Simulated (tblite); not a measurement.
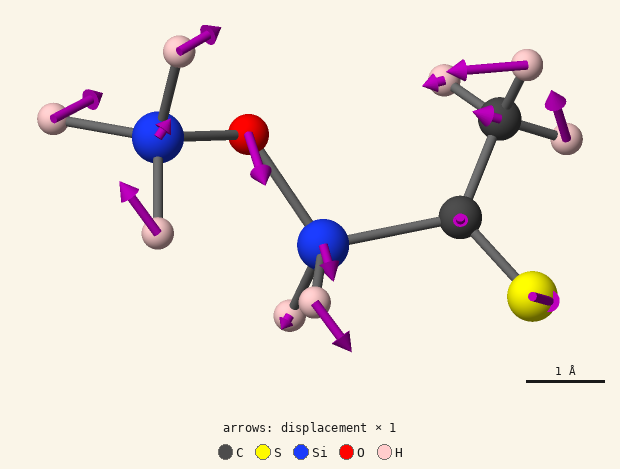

A relaxation of C$_{2}$H$_{8}$OSSi$_{2}$. The starting structure is drawn; purple arrows show the displacements, at their true length. The two geometries are superimposed by the best rigid fit.

The picture is a ball-and-stick view, seen at a tilt.

All numbers below come from GFN2-xTB geometry optimisation, gas phase (tblite). 

> What happened in the run?

Over 92 geometry steps the energy falls by 2.168 eV. The atom that moves furthest after the best rigid fit is an H atom (1.10 Å). Largest moves by element: H 1.10 Å, O 0.92 Å, S 0.89 Å, Si 0.51 Å, C 0.41 Å. Some distances before and after: Si–Si 2.858 → 3.200 Å, C–S 1.423 → 1.629 Å, O–Si 1.729 → 1.616 Å, O–Si 1.710 → 1.624 Å. Among the angles between lasting bonds that change: Si–O–Si 112.4° → 162.0°, H–Si–H 106.6° → 113.9°, H–Si–H 105.7° → 112.6°. Among other motions, groups turn about C–C by about 40°, O–Si by about 40°, O–Si by about 35°.

Cost: the GFN2-xTB geometry optimisation behind this (14 atoms in its input) took 1.1 s on one thread of Arm Neoverse N1, with a peak memory of 0.18 GiB. The host was shared, so the time is rough.
